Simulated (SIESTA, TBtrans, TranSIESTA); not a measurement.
**Ir(111) with the stacking steps - - - -: electron transport**

Which level of theory is enough for the transmission of Ir(111) with the stacking steps - - - -? The current runs along the third cell vector; the first and last atoms are layers of the leads.

Program: SIESTA 5.4.2, TranSIESTA 5.4.2 and TBtrans 5.4.2. Level of theory: PBE, numerical atomic orbitals (DZP), PseudoDojo norm-conserving files converted to PSML; other levels are named step by step, in the first sound run; inputs show where later runs differ. Results are calculated unless marked as measured.

## (1) The starting structure

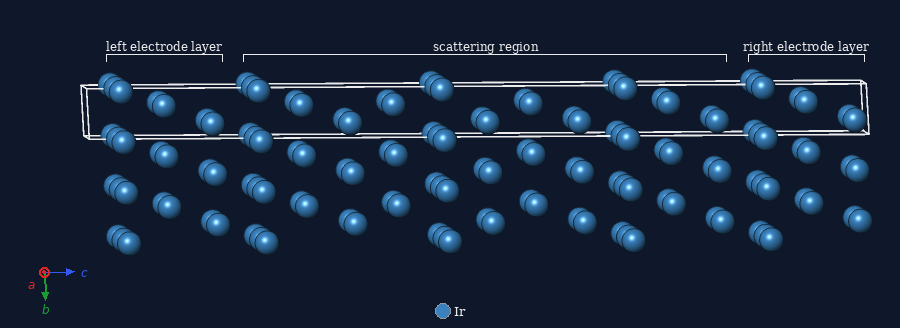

Start, viewed from the side, with the c axis across the page; iridium blue. 2×3×1 cells are drawn. Some periodic images of atoms are drawn too.

The cell holds 17 atoms: 17 Ir. Its edges and angles: a = 2.737 Å, b = 2.737 Å, c = 37.984 Å, α = 90.0°, β = 90.0°, γ = 60.0°. Regions: left electrode layer, 3 atoms (3 Ir); scattering region, 11 atoms (11 Ir); right electrode layer, 3 atoms (3 Ir). The structure's axis is c.

Structure file:

```xyz
17
Lattice="2.7365 0.0000 0.0000 1.3683 2.3699 0.0000 0.0000 0.0000 37.9839" Properties=species:S:1:pos:R:3 pbc="T T T"
Ir    0.0000    0.0000    1.1172
Ir    1.3683    0.7900    3.3515
Ir    2.7365    1.5799    5.5859
Ir    0.0000    0.0000    7.8202
Ir    1.3683    0.7900   10.0546
Ir    2.7365    1.5799   12.2889
Ir    1.3683    0.7900   14.5232
Ir    0.0000    0.0000   16.7576
Ir    2.7365    1.5799   18.9919
Ir    1.3683    0.7900   21.2263
Ir    2.7365    1.5799   23.4606
Ir    0.0000    0.0000   25.6950
Ir    1.3683    0.7900   27.9293
Ir    2.7365    1.5799   30.1637
Ir    0.0000    0.0000   32.3980
Ir    1.3683    0.7900   34.6324
Ir    2.7365    1.5799   36.8667
```

## (2) The electrode

First the electrode alone: a periodic run of one principal layer, saved for the self-energies. Its Fermi level is the reference for all that follows.

The input, ELEC.fdf:

```
SystemLabel ELEC
NumberOfAtoms 3
NumberOfSpecies 1
%block ChemicalSpeciesLabel
  1 77 Ir
%endblock ChemicalSpeciesLabel
LatticeConstant 1.0 Ang
%block LatticeVectors
  2.736503 0.000000 0.000000
  1.368252 2.369881 0.000000
  0.000000 0.000000 6.703037
%endblock LatticeVectors
AtomicCoordinatesFormat Ang
%block AtomicCoordinatesAndAtomicSpecies
  0.000000 0.000000 1.117173 1
  1.368252 0.789960 3.351518 1
  2.736503 1.579921 5.585864 1
%endblock AtomicCoordinatesAndAtomicSpecies
XC.Functional GGA
XC.Authors PBE
PAO.BasisSize DZP
PAO.EnergyShift 0.01 Ry
PAO.SplitNorm 0.15
Mesh.Cutoff 300 Ry
ElectronicTemperature 300 K
Spin non-polarized
MaxSCFIterations 200
SCF.MustConverge true
SCF.DM.Tolerance 0.0001
SCF.H.Tolerance 0.001 eV
SCF.Mixer.Method Pulay
SCF.Mixer.Weight 0.05
SCF.Mixer.History 10
WriteMullikenPop 1
%block kgrid.MonkhorstPack
  10 0 0 0.0
  0 10 0 0.0
  0 0 14 0.0
%endblock kgrid.MonkhorstPack
Diag.ParallelOverK true
TS.HS.Save true
TS.DE.Save true
```

Started as:

```bash
$ OMP_NUM_THREADS=1 mpirun -n 4 siesta ELEC.fdf > dzp.lead.out
```

Output:

```text
[set-up: chosen lines alone; mixer, timer, moment and ruler lines and repeats of a warning are left out throughout]
                           *  WELCOME TO SIESTA  *
reinit: Reading from file ELEC.fdf
reinit: System Label: ELEC
Semicore shell(s) with  8 electrons included in the valence for Ir
%block PAO.Basis                 # Define Basis set
# WARNING: This information might be incomplete!
Ir                    5                    # Species label, number of l-shells
 n=5   0   1                         # n, l, Nzeta
   2.552
   1.000
 n=6   0   2                         # n, l, Nzeta
   5.960      4.325
   1.000      1.000
 n=5   1   1                         # n, l, Nzeta
   3.009
   1.000
 n=6   1   1                         # n, l, Nzeta
   5.960
   1.000
 n=5   2   2                         # n, l, Nzeta
   4.830      3.273
   1.000      1.000
%endblock PAO.Basis
siesta: System type = bulk
initatomlists: Number of atoms, orbitals, and projectors:      3    57    96
redata: Spin configuration                          = none
redata: Mesh Cutoff                                 =   300.0000 Ry
redata: Max. number of SCF Iter                     =      200
Total number of electrons:    51.000000
siesta: k-grid: Number of k-points = 760
Attempting to read DM from file... Failed...
InitMesh: MESH = 30 x 30 x 72 = 64800
InitMesh: Mesh cutoff (required, used) =   300.000   318.877 Ry
[...]
iscf     Eharris(eV)        E_KS(eV)     FreeEng(eV)     dDmax    Ef(eV) dHmax(eV)
   scf:    1    -9450.890556    -9392.293867    -9392.298752  1.847895  0.755101  8.622790
   scf:    2    -9394.086833    -9393.201112    -9393.206111  0.062303  0.562540  7.822397
   scf:    3    -9399.392249    -9397.331845    -9397.338547  0.584366 -1.341195  0.091643
   scf:    4    -9397.335403    -9397.334639    -9397.341278  0.014755 -1.286039  0.225988
   scf:    5    -9397.340208    -9397.337570    -9397.344208  0.020800 -1.313720  0.012367
   scf:    6    -9397.337230    -9397.337438    -9397.344041  0.002280 -1.304071  0.050246
   scf:    7    -9397.337673    -9397.337591    -9397.344213  0.003571 -1.316808  0.007224
   scf:    8    -9397.337596    -9397.337593    -9397.344212  0.000196 -1.317236  0.006413
   scf:    9    -9397.337593    -9397.337593    -9397.344214  0.000697 -1.319376  0.000790
mix: Pulay -- inversion failed, > SVD [rank/size] 4 / 8
   scf:   10    -9397.337593    -9397.337593    -9397.344214  0.000107 -1.318980  0.002190
   scf:   11    -9397.337593    -9397.337593    -9397.344214  0.000058 -1.319153  0.001757
   scf:   12    -9397.337593    -9397.337593    -9397.344214  0.000137 -1.319542  0.000893
   scf:   13    -9397.337592    -9397.337593    -9397.344214  0.000099 -1.319856  0.000010
SCF Convergence by DM+H criterion
max |DM_out - DM_in|         :     0.0000986492
max |H_out - H_in|      (eV) :     0.0000102169
SCF cycle converged after 13 iterations
[...]
siesta: E_KS(eV) =            -9397.3376
[...]
Max    0.000011    constrained
[...]
siesta: Final energy (eV):
siesta:  Band Struct. =   -1629.778564
siesta:       Kinetic =    2622.055575
siesta:       Hartree =    1211.945550
siesta:         Edftu =       0.000000
siesta:       Eso     =       0.000000
siesta:    Ext. field =       0.000000
siesta:         Exch. =   -1671.471693
siesta:         Corr. =    -111.625447
siesta:     Bulk bias =       0.000000
siesta:   Exch.-corr. =   -1783.097141
siesta:  Ion-electron =   -5404.592903
siesta:       Ion-ion =   -6043.648674
siesta:       Ekinion =       0.000000
siesta: D3 dispersion =       0.000000
siesta:         Total =   -9397.337593
siesta:         Fermi =      -1.319856
[...]
WARNING: BASIS_ENTHALPY and BASIS_HARRIS_ENTHALPY files are deprecated. They will be removed in future releases.
[...]
Mulliken Atomic Populations:
Atom #   charge [q] valence [e]  Species
     1     0.000000   17.000000  Ir
     2    -0.000000   17.000000  Ir
     3     0.000000   17.000000  Ir
--------------------
 Total    -0.000000
[...]
Job completed
Job completed
```

Wall time 15 s (4 MPI ranks of Arm Neoverse V1, shared host); peak memory 0.65 GiB.

Numbers from this step:

```yaml
free_energy: -9397.3442 eV
fermi_energy: -1.320 eV
orbitals: 57
largest_coupling_past_the_next_principal_layer: 0 eV
```

SIESTA lists orbital radii in bohr. The longest on the lead's atoms, 5.96 bohr, is 3.15 Å, so two such orbitals overlap up to 6.31 Å; the nearest atoms of layers two apart are 9.08 Å apart. The projectors of the pseudopotentials let the Hamiltonian reach a little farther than the overlap.

A principal layer may touch only the next one. The stored Hamiltonian has no element past the next layer.

## (3) Self-consistent junction, 0 V, case PBE, DZP

This step: PBE, numerical atomic orbitals (DZP), PseudoDojo norm-conserving files converted to PSML; open system by non-equilibrium Green functions (TranSIESTA 5.4.2).

The scattering region is made self-consistent with the leads attached; the density comes from a contour in the complex plane, and the charge is free to flow in or out.

The input, DEV.fdf:

```
SystemLabel DEV
NumberOfAtoms 17
NumberOfSpecies 1
%block ChemicalSpeciesLabel
  1 77 Ir
%endblock ChemicalSpeciesLabel
LatticeConstant 1.0 Ang
%block LatticeVectors
  2.736503 0.000000 0.000000
  1.368252 2.369881 0.000000
  0.000000 0.000000 37.983874
%endblock LatticeVectors
AtomicCoordinatesFormat Ang
%block AtomicCoordinatesAndAtomicSpecies
  0.000000 0.000000 1.117173 1
  1.368252 0.789960 3.351518 1
  2.736503 1.579921 5.585864 1
  0.000000 0.000000 7.820209 1
  1.368252 0.789960 10.054555 1
  2.736503 1.579921 12.288900 1
  1.368252 0.789960 14.523246 1
  0.000000 0.000000 16.757592 1
  2.736503 1.579921 18.991937 1
  1.368252 0.789960 21.226283 1
  2.736503 1.579921 23.460628 1
  0.000000 0.000000 25.694974 1
  1.368252 0.789960 27.929319 1
  2.736503 1.579921 30.163665 1
  0.000000 0.000000 32.398010 1
  1.368252 0.789960 34.632356 1
  2.736503 1.579921 36.866701 1
%endblock AtomicCoordinatesAndAtomicSpecies
XC.Functional GGA
XC.Authors PBE
PAO.BasisSize DZP
PAO.EnergyShift 0.01 Ry
PAO.SplitNorm 0.15
Mesh.Cutoff 300 Ry
ElectronicTemperature 300 K
Spin non-polarized
MaxSCFIterations 200
SCF.MustConverge true
SCF.DM.Tolerance 0.002
SCF.H.Tolerance 0.03 eV
TS.SCF.DM.Tolerance 0.0001
TS.SCF.H.Tolerance 2.205e-04 Ry
SCF.Mixer.Method Pulay
SCF.Mixer.Weight 0.05
SCF.Mixer.History 10
WriteMullikenPop 1
%block kgrid.MonkhorstPack
  10 0 0 0.0
  0 10 0 0.0
  0 0 2 0.0
%endblock kgrid.MonkhorstPack
%block TS.Elecs
  Left
  Right
%endblock TS.Elecs
%block TS.Elec.Left
  HS ELEC.TSHS
  DM-init bulk
  chemical-potential Left
  semi-inf-direction -A3
  electrode-position 1
  bulk true
  Eta 0.0001 eV
  Out-of-core true
  tbt.Out-of-core false
%endblock TS.Elec.Left
%block TS.Elec.Right
  HS ELEC.TSHS
  DM-init bulk
  chemical-potential Right
  semi-inf-direction +A3
  electrode-position end -1
  bulk true
  Eta 0.0001 eV
  Out-of-core true
  tbt.Out-of-core false
%endblock TS.Elec.Right
%block TS.ChemPots
  Left
  Right
%endblock TS.ChemPots
%block TS.ChemPot.Left
  mu V/2
  contour.eq
    begin
      C-Left
      T-Left
    end
%endblock TS.ChemPot.Left
%block TS.Contour.C-Left
  part circle
  from -120.0 eV + V/2 to -10 kT + V/2
  points 40
  method g-legendre
%endblock TS.Contour.C-Left
%block TS.Contour.T-Left
  part tail
  from prev to inf
  points 10
  method g-fermi
%endblock TS.Contour.T-Left
%block TS.ChemPot.Right
  mu -V/2
  contour.eq
    begin
      C-Right
      T-Right
    end
%endblock TS.ChemPot.Right
%block TS.Contour.C-Right
  part circle
  from -120.0 eV - V/2 to -10 kT - V/2
  points 40
  method g-legendre
%endblock TS.Contour.C-Right
%block TS.Contour.T-Right
  part tail
  from prev to inf
  points 10
  method g-fermi
%endblock TS.Contour.T-Right
TS.Elecs.Neglect.Principal true
TS.Contours.Eq.Pole 2.5 eV
%block TS.Contours.nEq
  neq
%endblock TS.Contours.nEq
%block TS.Contour.nEq.neq
  part line
  from -|V|/2 - 5 kT to |V|/2 + 5 kT
  delta 0.02 eV
  method mid-rule
%endblock TS.Contour.nEq.neq
Diag.ParallelOverK true
SaveElectrostaticPotential true
DM.UseSaveDM true
SolutionMethod transiesta
TS.Voltage 0 eV
TS.SCF.dQ.Converge false
TS.Contours.nEq.Eta 0.005 eV
```

Started as:

```bash
$ OMP_NUM_THREADS=1 mpirun -n 4 siesta DEV.fdf > dzp.scf0.out
```

Output:

```text
[set-up: chosen lines alone; mixer, timer, moment and ruler lines and repeats of a warning are left out throughout]
                           *  WELCOME TO SIESTA  *
reinit: Reading from file DEV.fdf
reinit: System Label: DEV
Semicore shell(s) with  8 electrons included in the valence for Ir
# WARNING: This information might be incomplete!
siesta: System type = bulk
initatomlists: Number of atoms, orbitals, and projectors:     17   323   544
redata: Spin configuration                          = none
redata: Mesh Cutoff                                 =   300.0000 Ry
redata: Max. number of SCF Iter                     =      200
Total number of electrons:   289.000000
siesta: k-grid: Number of k-points = 116
Electrode: Left has very few k-points in the semi-infinite direction, at least 20 is recommended.
ts: Voltage                                         =    0.0000 Volts
ts: Electronic temperature                          =  300.000000 K
ts: Solution method                                 =    BTD
ts:           >> Electrodes <<
ts: >> Left
ts:   Semi-infinite direction for electrode         = negative wrt. E3
ts:   Chemical shift                                =    0.000000 eV
ts:   Electronic temperature                        =  300.000000 K
ts:   Bulk H, S in electrode region                 =    T
ts: >> Right
ts:   Semi-infinite direction for electrode         = positive wrt. E3
ts:   Chemical shift                                =    0.000000 eV
ts:   Electronic temperature                        =  300.000000 K
ts:   Bulk H, S in electrode region                 =    T
ts:            >> Residual contour <<
ts:    Number of poles                              =   16
ts:          >> Equilibrium contour <<
 Left principal cell is perfect!
 Right principal cell is perfect!
Attempting to read DM, EDM from TSDE file... Failed...
Attempting to read DM from file... Failed...
transiesta: Initialization run using siesta
InitMesh: MESH = 30 x 30 x 400 = 360000
InitMesh: Mesh cutoff (required, used) =   300.000   306.495 Ry
[...]
iscf     Eharris(eV)        E_KS(eV)     FreeEng(eV)     dDmax    Ef(eV) dHmax(eV)
   scf:    1   -53553.694092   -53222.504222   -53222.534439  1.857895  0.769463 21.357278
   scf:    2   -52963.137280   -53141.562489   -53141.594067  0.138983  0.177774181.841246
   scf:    3   -53039.365895   -53198.815750   -53198.850405  0.151188  0.572753119.217724
   scf:    4   -53200.239615   -53199.590340   -53199.624830  0.018981  0.663201115.323985
   scf:    5   -53265.858202   -53238.079056   -53238.113729  0.293607 -0.854412 51.882883
   scf:    6   -53252.401917   -53251.061557   -53251.098192  0.299201 -2.459813  7.387024
   scf:    7   -53250.589267   -53251.097674   -53251.134109  0.018043 -2.492441  7.123997
   scf:    8   -53251.485099   -53251.455405   -53251.492015  0.012051 -2.539328  2.226346
   scf:    9   -53251.290651   -53251.430074   -53251.467166  0.006122 -2.535251  3.712454
   scf:   10   -53251.472446   -53251.453397   -53251.490468  0.001730 -2.533154  2.702261
   scf:   11   -53251.330915   -53251.446301   -53251.483207  0.004453 -2.552762  2.756153
   scf:   12   -53251.476551   -53251.481968   -53251.519106  0.003632 -2.541360  0.392930
   scf:   13   -53251.482194   -53251.482607   -53251.519794  0.001205 -2.546638  0.409695
   scf:   14   -53251.493902   -53251.488562   -53251.525940  0.003669 -2.545666  0.296532
   scf:   15   -53251.493463   -53251.491162   -53251.528816  0.006077 -2.562813  0.057794
   scf:   16   -53251.491232   -53251.491207   -53251.528878  0.000432 -2.563235  0.015639
SCF Convergence by DM+H criterion
max |DM_out - DM_in|         :     0.0004316584
max |H_out - H_in|      (eV) :     0.0156386583
SCF cycle converged after 16 iterations
[...]
*  WELCOME TO TRANSIESTA  *
[...]
transiesta: Initializing bulk DM in electrodes.
[...]
transiesta: Charge distribution, target =    289.00000
Total charge                  [Q]  :    288.99880
Device                        [D]  :    186.50619
Left                          [E1] :    50.50633
Left                 / device [C1] :     0.49277
Right                         [E2] :    50.50633
Right                / device [C2] :     0.49351
Other                         [O]  :      0.49367
Excess charge                [dQ]  : -1.19816E-03
ts-q:         D        E1        C1        E2        C2         dQ
ts-q:   186.396    50.506     0.500    50.506     0.511 -0.863E-01
[...]
iscf     Eharris(eV)        E_KS(eV)     FreeEng(eV)     dDmax    Ef(eV) dHmax(eV)
ts-scf:    1   -59438.512456   -59439.280832   -59439.280832  0.009864 -2.563235  9.637454
ts-q:   190.733    50.506     0.629    50.506     0.475  0.434E+01
ts-scf:    2   -58219.431187   -59234.387032   -59234.387032  0.178648 -2.563235286.347567
ts-q:   186.442    50.506     0.482    50.506     0.456 -0.113E+00
ts-scf:    3   -59442.648979   -59437.831840   -59437.831840  0.175780 -2.563235  6.967858
ts-q:   186.498    50.506     0.477    50.506     0.490 -0.282E-01
ts-scf:    4   -59438.957441   -59438.725195   -59438.725195  0.020962 -2.563235  5.259866
ts-q:   186.494    50.506     0.493    50.506     0.496 -0.112E-01
ts-scf:    5   -59439.632907   -59439.252710   -59439.252710  0.009205 -2.563235  1.238338
ts-q:   186.494    50.506     0.496    50.506     0.496 -0.849E-02
ts-scf:    6   -59439.390047   -59439.320589   -59439.320589  0.001668 -2.563235  0.939540
ts-q:   186.498    50.506     0.495    50.506     0.496 -0.503E-02
ts-scf:    7   -59439.305172   -59439.310686   -59439.310686  0.000599 -2.563235  0.459395
ts-q:   186.503    50.506     0.495    50.506     0.495 -0.117E-02
ts-scf:    8   -59439.309200   -59439.307547   -59439.307547  0.000622 -2.563235  0.185397
ts-q:   186.505    50.506     0.495    50.506     0.495  0.692E-03
ts-scf:    9   -59439.309280   -59439.307280   -59439.307280  0.000187 -2.563235  0.026228
ts-q:   186.505    50.506     0.495    50.506     0.495  0.100E-02
ts-scf:   10   -59439.306972   -59439.306934   -59439.306934  0.000104 -2.563235  0.032495
ts-q:   186.504    50.506     0.495    50.506     0.495 -0.172E-03
ts-scf:   11   -59439.324974   -59439.316731   -59439.316731  0.000152 -2.563235  0.081606
ts-q:   186.505    50.506     0.495    50.506     0.495  0.679E-03
ts-scf:   12   -59439.354673   -59439.335163   -59439.335163  0.000284 -2.563235  0.032981
ts-q:   186.505    50.506     0.495    50.506     0.495  0.148E-02
ts-scf:   13   -59439.378026   -59439.356088   -59439.356088  0.000240 -2.563235  0.004981
ts-q:   186.505    50.506     0.495    50.506     0.495  0.153E-02
ts-scf:   14   -59439.356137   -59439.356080   -59439.356080  0.000029 -2.563235  0.003077
ts-q:   186.505    50.506     0.495    50.506     0.495  0.156E-02
ts-scf:   15   -59439.358011   -59439.357031   -59439.357031  0.000023 -2.563235  0.002532
SCF Convergence by DM+H criterion
max |DM_out - DM_in|         :     0.0000233465
max |H_out - H_in|      (eV) :     0.0025322635
     Q(TS) - Q(dev)          :     0.0015578665
SCF cycle converged after 15 iterations
[...]
siesta: E_KS(eV) =           -53251.5395
[...]
Max    0.269914    constrained
[...]
Max    0.193288    constrained
[...]
transiesta: Charge distribution, target =    289.00000
Total charge                  [Q]  :    289.00156
Device                        [D]  :    186.50503
Left                          [E1] :    50.50633
Left                 / device [C1] :     0.49510
Right                         [E2] :    50.50633
Right                / device [C2] :     0.49509
Other                         [O]  :      0.49367
Excess charge                [dQ]  :  1.55787E-03
[...]
siesta: Final energy (eV):
siesta:  Band Struct. =   -9599.148930
siesta:       Kinetic =   14858.882685
siesta:       Hartree =    6504.141749
siesta:         Edftu =       0.000000
siesta:       Eso     =       0.000000
siesta:    Ext. field =       0.000000
siesta:         Exch. =   -9471.746806
siesta:         Corr. =    -632.549425
siesta:     Bulk bias =       0.000000
siesta:   Exch.-corr. =  -10104.296231
siesta:  Ion-electron =  -30263.120529
siesta:       Ion-ion =  -34247.147149
siesta:       Ekinion =       0.000000
siesta: D3 dispersion =       0.000000
siesta:         Total =  -53251.539475
ts:         E-dN  =       0.000000
ts:     Band Stru =   -6210.169373
ts:       Kinetic =    9625.505643
ts:      Ion-elec =  -31217.561043
ts:         Total =  -59439.357031
siesta:         Fermi =      -2.563235
siesta: Atomic forces (eV/Ang):
siesta:      1    0.000000   -0.000000   -0.001859
siesta:      2   -0.000002    0.000002    0.022179
siesta:      3   -0.000000   -0.000004    0.260410
siesta:      4   -0.000000   -0.000000    0.048542
siesta:      5   -0.000000    0.000004   -0.191885
siesta:      6   -0.000032   -0.000022   -0.021395
siesta:      7   -0.000001    0.000002    0.188344
siesta:      8   -0.000000   -0.000000   -0.003910
siesta:      9    0.000001   -0.000003   -0.193288
siesta:     10    0.000032    0.000021    0.022842
siesta:     11   -0.000001   -0.000004    0.192859
siesta:     12    0.000001    0.000000   -0.097721
siesta:     13   -0.000002    0.000003    0.001953
siesta:     14   -0.000000   -0.000002    0.063172
siesta:     15    0.000003    0.000002   -0.269914
siesta:     16   -0.000002    0.000002   -0.021674
siesta:     17    0.000002   -0.000001    0.002087
siesta: ----------------------------------------
siesta:    Tot   -0.000001    0.000001    0.000743
[...]
WARNING: BASIS_ENTHALPY and BASIS_HARRIS_ENTHALPY files are deprecated. They will be removed in future releases.
[...]
Mulliken Atomic Populations:
Atom #   charge [q] valence [e]  Species
     1     0.000000   17.000000  Ir
     2     0.000003   16.999997  Ir
     3    -0.000720   17.000720  Ir
     4     0.000434   16.999566  Ir
     5     0.007864   16.992136  Ir
     6    -0.015876   17.015876  Ir
     7     0.007103   16.992897  Ir
     8     0.000971   16.999029  Ir
     9     0.007131   16.992869  Ir
    10    -0.015901   17.015901  Ir
    11     0.007947   16.992053  Ir
    12     0.000498   16.999502  Ir
    13    -0.000856   17.000856  Ir
    14     0.000554   16.999446  Ir
    15    -0.000712   17.000712  Ir
    16     0.000001   16.999999  Ir
    17     0.000000   17.000000  Ir
--------------------
 Total    -0.001558
[...]
Job completed
Job completed
```

Wall time 2.7 min (4 MPI ranks); peak memory 1 GiB.

This step gave:

```
orbitals                         : 323
excess charge of the open region : 0.00156 e
```

The open region is not held to a fixed charge; it ends 0.0016 electron over neutrality, which is small.

(Part 1 of 3 ends here.)

[Logs are printed without paths, hosts, clocks, repeated set-up lines and the standing remarks that a program may print on its own settings, such as how far it seeks lower states.]

[Hosts, paths, dates, database ids (printed as entryN), source tags and the programs' standing remarks are cut or masked in the printed files.]

[The hand estimate by Mott's formula is printed only where it lies within 25 % of the full integral.]
